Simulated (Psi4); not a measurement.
## C4H11Si: single-point calculation

System: C4H11Si, multiplicity 2.
Method: PBE/def2-SVP, UKS, dispersion D3(BJ) (Psi4 1.11).

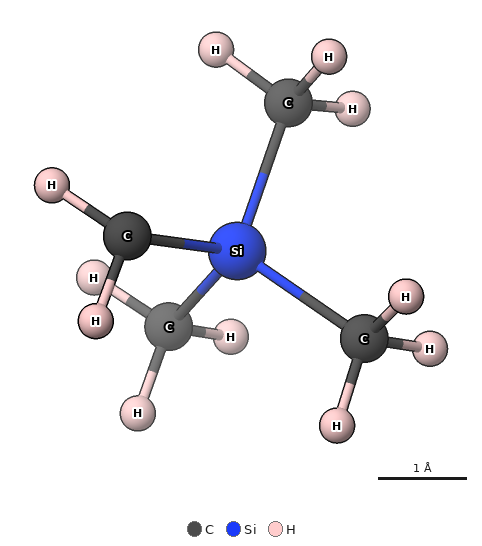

Fig. 1: The input geometry (ball-and-stick view, seen at a tilt). Bond lengths as drawn: C–H 1.09 Å and C–Si 1.88 Å.

**Key numbers**

```json
{"quantity": "outcome", "value": "converged"}
{"quantity": "total energy", "value": "−447.916631 hartree"}
{"quantity": "dispersion energy", "value": "−0.013174 hartree"}
{"quantity": "basis functions", "value": "129"}
{"quantity": "⟨S²⟩", "value": "0.753"}
{"quantity": "dipole moment", "value": "0.83 D"}
{"quantity": "hardware", "value": "1 thread of AMD EPYC (Zen 3), 192 GiB of memory available, shared host"}
{"quantity": "wall time", "value": "38 s"}
{"quantity": "peak memory", "value": "1.3 GiB"}
```

**Input file (job.py)**
```python
import psi4

psi4.set_memory('1600 MB')
psi4.set_num_threads(1)
psi4.core.set_output_file('run.log', False)

molecule = psi4.geometry("""
0 2
C     -0.369270     0.858680    -1.626320
Si    -0.000040     0.000030     0.000050
C      1.621840     0.640630     0.691330
C      0.128820    -1.849550    -0.284830
C     -1.381400     0.350260     1.219860
H     -1.311550     0.505580    -2.054230
H      0.420030     0.671710    -2.359630
H      1.865720     0.155310     1.640370
H      1.576460     1.718340     0.870620
H      2.447590     0.452770    -0.000420
H      0.343320    -2.378710     0.647710
H      0.928170    -2.085290    -0.992750
H     -0.803640    -2.252680    -0.689400
H     -2.341810    -0.012860     0.843790
H     -1.193700    -0.138250     2.179960
H     -1.481050     1.423130     1.406160
symmetry c1
""")

options = {'basis': 'def2-SVP', 'reference': 'uks'}
psi4.set_options(options)

result = psi4.energy('pbe-d3bj')
print(f'pbe-d3bj energy: {result:.10f} Eh')
for k, v in sorted(psi4.core.scalar_variables().items()):
    print(f'{k:45s} {v:18.10f}')
```

Command:
```bash
python job.py
```

**The program's output**
```
=> Loading Basis Set <=

    Name: DEF2-SVP
    Role: ORBITAL
    Keyword: BASIS

   => PBE-D3(BJ): Empirical Dispersion <=

        s6 =       1.000000
        s8 =       0.787500
        a1 =       0.428900
        a2 =       4.440700

         ---------------------------------------------------------
                                   SCF
                              UKS Reference
                        1 Threads,   1525 MiB Core
         ---------------------------------------------------------

  ==> Geometry <==

    Molecular point group: c1
    Full point group: C1

    Geometry (in Angstrom), charge = 0, multiplicity = 2:

       Center              X                  Y                   Z               Mass
    ------------   -----------------  -----------------  -----------------  -----------------
         C           -0.374459559033     0.881135677453    -1.643614777003    12.000000000000
         SI          -0.005229559033     0.022485677453    -0.017244777003    27.976926534650
         C            1.616650440967     0.663085677453     0.674035222997    12.000000000000
         C            0.123630440967    -1.827094322547    -0.302124777003    12.000000000000
         C           -1.386589559033     0.372715677453     1.202565222997    12.000000000000
         H           -1.316739559033     0.528035677453    -2.071524777003     1.007825032230
         H            0.414840440967     0.694165677453    -2.376924777003     1.007825032230
         H            1.860530440967     0.177765677453     1.623075222997     1.007825032230
         H            1.571270440967     1.740795677453     0.853325222997     1.007825032230
         H            2.442400440967     0.475225677453    -0.017714777003     1.007825032230
         H            0.338130440967    -2.356254322547     0.630415222997     1.007825032230
         H            0.922980440967    -2.062834322547    -1.010044777003     1.007825032230
         H           -0.808829559033    -2.230224322547    -0.706694777003     1.007825032230
         H           -2.346999559033     0.009595677453     0.826495222997     1.007825032230
         H           -1.198889559033    -0.115794322547     2.162665222997     1.007825032230
         H           -1.486239559033     1.445585677453     1.388865222997     1.007825032230

  Running in c1 symmetry.

  Rotational constants: A =      0.10791  B =      0.10790  C =      0.10370 [cm^-1]
  Rotational constants: A =   3234.91216  B =   3234.64773  C =   3108.85163 [MHz]
  Nuclear repulsion =  235.953384797078684

  Charge       = 0
  Multiplicity = 2
  Electrons    = 49
  Nalpha       = 25
  Nbeta        = 24

  ==> Algorithm <==

  SCF Algorithm Type is DF.
  DIIS enabled.
  MOM disabled.
  Fractional occupation disabled.
  Guess Type is SAD.
  Energy threshold   = 1.00e-06
  Density threshold  = 1.00e-06
  Integral threshold = 1.00e-12

  ==> Primary Basis <==

  Basis Set: DEF2-SVP
    Blend: DEF2-SVP
    Number of shells: 65
    Number of basis functions: 129
    Number of Cartesian functions: 134
    Spherical Harmonics?: true
    Max angular momentum: 2

  ==> DFT Potential <==

   => LibXC <=

    Version 7.1.2

   => Composite Functional: PBE-D3BJ2B <=

    PBE GGA Exchange-Correlation Functional

    Deriv               =              1
    GGA                 =           TRUE
    Meta                =          FALSE

    Exchange Hybrid     =          FALSE
    MP2 Hybrid          =          FALSE

   => Exchange Functionals <=

    1.0000     XC_GGA_X_PBE

   => Correlation Functionals <=

    1.0000     XC_GGA_C_PBE

   => LibXC Density Thresholds  <==

    XC_GGA_C_PBE:  1.00E-12
    XC_GGA_X_PBE:  1.00E-15

   => Molecular Quadrature <=

    Radial Scheme          =       TREUTLER
    Pruning Scheme         =           NONE
    Nuclear Scheme         =       TREUTLER

    Blocking Scheme        =         OCTREE
    BS radius alpha        =              1
    Pruning alpha          =              1
    Radial Points          =             75
    Spherical Points       =            302
    Total Points           =         341229
    Total Blocks           =           2545
    Max Points             =            256
    Max Functions          =            127
    Weights Tolerance      =       1.00E-15

   => Loading Basis Set <=

    Name: (DEF2-SVP AUX)
    Role: JKFIT
    Keyword: DF_BASIS_SCF

  ==> Integral Setup <==

  DFHelper Memory: AOs need 0.083 GiB; user supplied 0.184 GiB.
  SCF_SUBTYPE=INCORE selected. In-core MEM_DF algorithm will be used.
  Using in-core AOs.

  ==> MemDFJK: Density-Fitted J/K Matrices <==

    J tasked:                   Yes
    K tasked:                    No
    wK tasked:                   No
    Memory [MiB]:               188
    Algorithm:                 Core
    Schwarz Cutoff:           1E-12
    Mask sparsity (%):       1.0576
    Fitting Condition:        1E-10

   => Auxiliary Basis Set <=

  Basis Set: (DEF2-SVP AUX)
    Blend: DEF2-UNIVERSAL-JKFIT
    Number of shells: 204
    Number of basis functions: 626
    Number of Cartesian functions: 731
    Spherical Harmonics?: true
    Max angular momentum: 4

  Cached 100.0% of DFT collocation blocks in 0.934 [GiB].

  Minimum eigenvalue in the overlap matrix is 2.8381597994E-03.
  Reciprocal condition number of the overlap matrix is 4.7233206029E-04.
    Using symmetric orthogonalization.

  ==> Pre-Iterations <==

  SCF Guess: Superposition of Atomic Densities via on-the-fly atomic UHF (no occupation information).

   -------------------------
    Irrep   Nso     Nmo
   -------------------------
     A        129     129
   -------------------------
    Total     129     129
   -------------------------

  ==> Iterations <==

                           Total Energy        Delta E     RMS |[F,P]|

   @DF-UKS iter SAD:  -447.11356701986449   -4.47114e+02   0.00000e+00
   @DF-UKS iter   1:  -447.03105845709064    8.25086e-02   9.90676e-03 DIIS/ADIIS
   @DF-UKS iter   2:  -446.12262953178009    9.08429e-01   1.28206e-02 DIIS/ADIIS
   @DF-UKS iter   3:  -447.90621818702954   -1.78359e+00   9.58431e-04 DIIS/ADIIS
   @DF-UKS iter   4:  -447.90951843857141   -3.30025e-03   8.35816e-04 DIIS/ADIIS
   @DF-UKS iter   5:  -447.91646049492601   -6.94206e-03   1.29557e-04 DIIS/ADIIS
   @DF-UKS iter   6:  -447.91661032054577   -1.49826e-04   4.59565e-05 DIIS
   @DF-UKS iter   7:  -447.91662886396625   -1.85434e-05   1.63787e-05 DIIS
   @DF-UKS iter   8:  -447.91663120057143   -2.33661e-06   4.21393e-06 DIIS
   @DF-UKS iter   9:  -447.91663137203312   -1.71462e-07   1.30246e-06 DIIS
   @DF-UKS iter  10:  -447.91663139242905   -2.03959e-08   3.40591e-07 DIIS
  Energy and wave function converged.

  ==> Post-Iterations <==

   Electrons on quadrature grid:
      Nalpha   =   24.9999477375 ; deviation = -5.226e-05
      Nbeta    =   23.9999519223 ; deviation = -4.808e-05
      Ntotal   =   48.9998996597 ; deviation = -1.003e-04

   @Spin Contamination Metric:   2.810330333E-03
   @S^2 Expected:                7.500000000E-01
   @S^2 Observed:                7.528103303E-01
   @S   Expected:                5.000000000E-01
   @S   Observed:                5.000000000E-01

    Orbital Energies [Eh]
    ---------------------

    Alpha Occupied:

       1A    -65.377149     2A     -9.897895     3A     -9.877754
       4A     -9.868545     5A     -9.868510     6A     -5.030219
       7A     -3.444705     8A     -3.444401     9A     -3.444343
      10A     -0.645388    11A     -0.605236    12A     -0.600225
      13A     -0.592132    14A     -0.406443    15A     -0.370332
      16A     -0.367350    17A     -0.357822    18A     -0.353050
      19A     -0.346222    20A     -0.333714    21A     -0.332257
      22A     -0.277779    23A     -0.260997    24A     -0.256038
      25A     -0.205078

    Alpha Virtual:

      26A      0.026696    27A      0.068810    28A      0.069476
      29A      0.074230    30A      0.082329    31A      0.082426
      32A      0.098809    33A      0.110735    34A      0.123122
      35A      0.138283    36A      0.138722    37A      0.144312
      38A      0.144928    39A      0.146732    40A      0.176317
      41A      0.292756    42A      0.303635    43A      0.314559
      44A      0.384181    45A      0.387509    46A      0.393514
      47A      0.445030    48A      0.477972    49A      0.480821
      50A      0.504464    51A      0.547854    52A      0.548924
      53A      0.550573    54A      0.558195    55A      0.561300
      56A      0.581447    57A      0.594655    58A      0.604939
      59A      0.607903    60A      0.617478    61A      0.620771
      62A      0.633438    63A      0.646355    64A      0.652406
      65A      0.653334    66A      0.658090    67A      0.692657
      68A      0.710923    69A      0.715448    70A      0.793007
      71A      0.835923    72A      0.846319    73A      0.853922
      74A      0.854994    75A      0.920130    76A      0.927606
      77A      1.123722    78A      1.136153    79A      1.148511
      80A      1.209408    81A      1.246191    82A      1.397119
      83A      1.404419    84A      1.410289    85A      1.473663
      86A      1.480409    87A      1.480649    88A      1.578893
      89A      1.580480    90A      1.668971    91A      1.670689
      92A      1.695125    93A      1.721793    94A      1.737284
      95A      1.766719    96A      1.773837    97A      1.849560
      98A      1.860391    99A      1.865693   100A      1.865743
     101A      1.873218   102A      1.889794   103A      1.892849
     104A      1.912352   105A      1.952943   106A      1.960842
     107A      2.114869   108A      2.142996   109A      2.173756
     110A      2.206274   111A      2.214042   112A      2.327264
     113A      2.364805   114A      2.368676   115A      2.381204
     116A      2.409746   117A      2.412354   118A      2.428646
     119A      2.616903   120A      2.629982   121A      2.634765
     122A      2.691474   123A      2.847910   124A      2.850810
     125A      2.859642   126A      2.860268   127A      2.869923
     128A      2.884228   129A      2.889078

    Beta Occupied:

       1A    -65.377195     2A     -9.884453     3A     -9.876853
       4A     -9.868521     5A     -9.868485     6A     -5.030281
       7A     -3.444747     8A     -3.444530     9A     -3.444393
      10A     -0.641606    11A     -0.604222    12A     -0.600196
      13A     -0.567710    14A     -0.403059    15A     -0.366719
      16A     -0.366113    17A     -0.357236    18A     -0.349175
      19A     -0.344855    20A     -0.332324    21A     -0.330334
      22A     -0.267998    23A     -0.255730    24A     -0.253828

    Beta Virtual:

      25A     -0.118742    26A      0.028244    27A      0.069380
      28A      0.074462    29A      0.078354    30A      0.084364
      31A      0.084601    32A      0.099738    33A      0.112601
      34A      0.125598    35A      0.139810    36A      0.142059
      37A      0.145075    38A      0.148299    39A      0.154167
      40A      0.181786    41A      0.296794    42A      0.304669
      43A      0.321023    44A      0.386964    45A      0.387827
      46A      0.404540    47A      0.465930    48A      0.485594
      49A      0.496831    50A      0.507382    51A      0.548644
      52A      0.550714    53A      0.554490    54A      0.561982
      55A      0.570787    56A      0.594215    57A      0.602081
      58A      0.610115    59A      0.611411    60A      0.621159
      61A      0.621488    62A      0.637467    63A      0.649427
      64A      0.653547    65A      0.655417    66A      0.662791
      67A      0.702046    68A      0.711268    69A      0.721560
      70A      0.809034    71A      0.837179    72A      0.855290
      73A      0.857187    74A      0.858874    75A      0.921632
      76A      0.928324    77A      1.124113    78A      1.141861
      79A      1.152265    80A      1.213577    81A      1.253618
      82A      1.401203    83A      1.411137    84A      1.420805
      85A      1.474154    86A      1.480370    87A      1.480638
      88A      1.582224    89A      1.605508    90A      1.669290
      91A      1.671126    92A      1.696978    93A      1.723113
      94A      1.737994    95A      1.766900    96A      1.796649
      97A      1.862014    98A      1.866365    99A      1.872495
     100A      1.872834   101A      1.873540   102A      1.893260
     103A      1.898352   104A      1.918382   105A      1.956164
     106A      1.969366   107A      2.154680   108A      2.182343
     109A      2.186314   110A      2.209570   111A      2.214940
     112A      2.345760   113A      2.367643   114A      2.369672
     115A      2.381966   116A      2.411019   117A      2.413587
     118A      2.430134   119A      2.617872   120A      2.630931
     121A      2.634834   122A      2.709720   123A      2.851830
     124A      2.853790   125A      2.860621   126A      2.865884
     127A      2.870987   128A      2.889075   129A      2.891603

    Final Occupation by Irrep:
              A
    DOCC [    24 ]
    SOCC [     1 ]
    NA   [    25 ]
    NB   [    24 ]

  @DF-UKS Final Energy:  -447.91663139242905

   => Energetics <=

    Nuclear Repulsion Energy =            235.9533847970786837
    One-Electron Energy =               -1081.8929415790853454
    Two-Electron Energy =                 444.3414939864504731
    DFT Exchange-Correlation Energy =     -46.3053944619361246
    Empirical Dispersion Energy =          -0.0131741349367225
    VV10 Nonlocal Energy =                  0.0000000000000000
    Total Energy =                       -447.9166313924290534

  UHF NO Occupations:
  HONO-2 :   23  A 1.9996631
  HONO-1 :   24  A 1.9993116
  HONO-0 :   25  A 1.0000000
  LUNO+0 :   26  A 0.0006884
  LUNO+1 :   27  A 0.0003369
  LUNO+2 :   28  A 0.0002957
  LUNO+3 :   29  A 0.0000777

Computation Completed

Properties will be evaluated at   0.000000,   0.000000,   0.000000 [a0]

Properties computed using the SCF density matrix

 Multipole Moments:

 ------------------------------------------------------------------------------------
     Multipole            Electronic (a.u.)      Nuclear  (a.u.)        Total (a.u.)
 ------------------------------------------------------------------------------------

 L = 1.  Multiply by 2.5417464519 to convert [e a0] to [Debye]
 Dipole X            :         -0.3322003            0.3678004            0.0356002
 Dipole Y            :          1.2659341           -1.5875245           -0.3215905
 Dipole Z            :         -1.1931489            1.2201507            0.0270017
 Magnitude           :                                                    0.3246797

 ------------------------------------------------------------------------------------

	total time  =         36 seconds =       0.60 minutes
```

**Standard output**
```
pbe-d3bj energy: -447.9166313924 Eh
CURRENT ENERGY                                   -447.9166313924
CURRENT REFERENCE ENERGY                         -447.9166313924
DD SOLVATION ENERGY                                 0.0000000000
DFT FUNCTIONAL TOTAL ENERGY                      -447.9034572575
DFT TOTAL ENERGY                                 -447.9166313924
DFT VV10 ENERGY                                     0.0000000000
DFT XC ENERGY                                     -46.3053944619
DISPERSION CORRECTION ENERGY                       -0.0131741349
GRID ELECTRONS ALPHA                               24.9999477375
GRID ELECTRONS BETA                                23.9999519223
GRID ELECTRONS TOTAL                               48.9998996597
NUCLEAR REPULSION ENERGY                          235.9533847971
ONE-ELECTRON ENERGY                             -1081.8929415791
PBE-D3(BJ) DISPERSION CORRECTION ENERGY            -0.0131741349
PCM POLARIZATION ENERGY                             0.0000000000
PE ENERGY                                           0.0000000000
SCF ITERATION ENERGY                             -447.9166313924
SCF ITERATIONS                                     10.0000000000
SCF TOTAL ENERGY                                 -447.9166313924
TWO-ELECTRON ENERGY                               444.3414939865
XC GRID RADIAL POINTS                              75.0000000000
XC GRID SPHERICAL POINTS                          302.0000000000
XC GRID TOTAL POINTS                           341229.0000000000
```
